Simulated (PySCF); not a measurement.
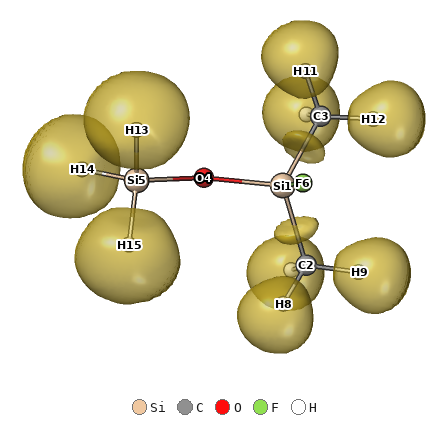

C₂H₉FOSi₂. Isosurface of the electron localisation function at 0.9 (yellow), seen at a tilt. Only the valence region is drawn (cores and ρ < 0.01 e/Å³ removed).

Geometry: PBE0-D3(BJ)/def2-SVP.

Theory: PySCF, PBE0/pcSseg-1, SCF density, gas phase, non-relativistic.

Input file:

```
{"job": {"kind": "nmr", "xc": "PBE0", "basis": "pcSseg-1"}, "charge": 0, "multiplicity": 1}
Si    -0.446789     0.071991    -0.388040
C     -1.453405    -1.430238     0.024663
C     -1.325674     1.686627    -0.153806
O      0.943814     0.073365     0.504046
Si     2.572446    -0.236635     0.482929
F      0.001062    -0.036439    -1.954164
H     -1.733492    -1.427922     1.089419
H     -0.877374    -2.347102    -0.173788
H     -2.376835    -1.469801    -0.573141
H     -1.605772     1.828893     0.901205
H     -0.673510     2.522458    -0.449491
H     -2.241254     1.732508    -0.763082
H      3.269869     0.669016    -0.477315
H      3.103150    -0.003404     1.856028
H      2.831917    -1.655085     0.090558
```

Run with:

```sh
OMP_NUM_THREADS=1 python cluster_run.py task.json out
```

**Where are the electrons localised?**

At this value the surface marks out two regions between bonded C–Si atoms (shared pairs) and nine regions around hydrogen nuclei.

Values along some short contacts:
Si–F (1.63 Å): the ELF peaks at about 0.85 in the valence shell of F, 0.6 Å from its nucleus, and is about 0.55 at the midpoint. Si–O (1.65 Å): the ELF peaks at about 0.85 between the atoms: a shared but strongly polarised pair.

The PBE0/pcSseg-1 NMR shielding run behind this (15 atoms in its input) took 44 s of wall time on one thread of Arm Neoverse N1, with a peak memory of 0.88 GiB. The host was shared, so the time is rough.
